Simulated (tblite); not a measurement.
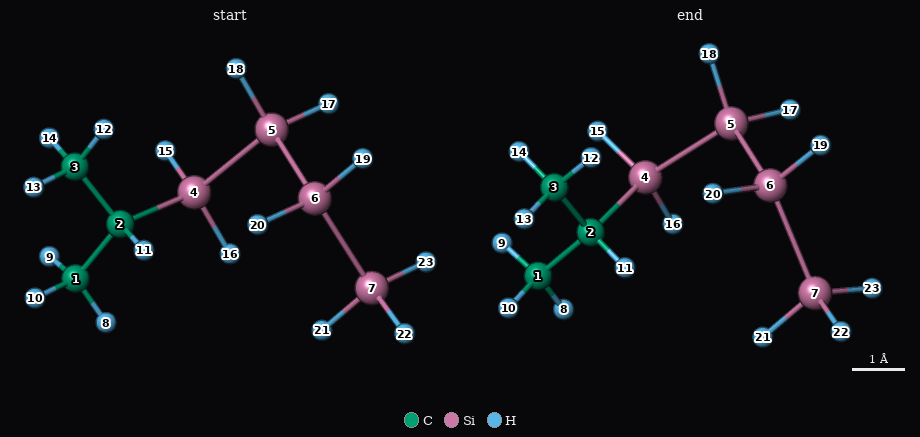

The structure of C3H16Si4 before (left) and after (right) a relaxation, at one scale.

Style: ball-and-stick. Shown at a tilt.

Computed with tblite, GFN2-xTB geometry optimisation, gas phase. 

### What changed between the two?

H16 moves most after the best rigid fit: 0.98 Å. Largest moves by element: H 0.98 Å, C 0.64 Å, Si 0.56 Å. Some distances before and after: Si5–Si6 2.282 → 2.329 Å, Si7–H22 1.490 → 1.465 Å, Si6–H19 1.497 → 1.472 Å, Si4–Si5 2.295 → 2.316 Å. Among the angles between lasting bonds that change: Si5–Si6–Si7 107.5° → 114.7°, Si4–Si5–Si6 108.7° → 114.8°, H19–Si6–H20 107.3° → 102.4°. Among other motions, groups turn about Si4–Si5 by about 30°. Over 218 geometry steps the energy falls by 18.8 kJ/mol. Cost: 2.6 s on 1 thread of Arm Neoverse V1, on a shared host.
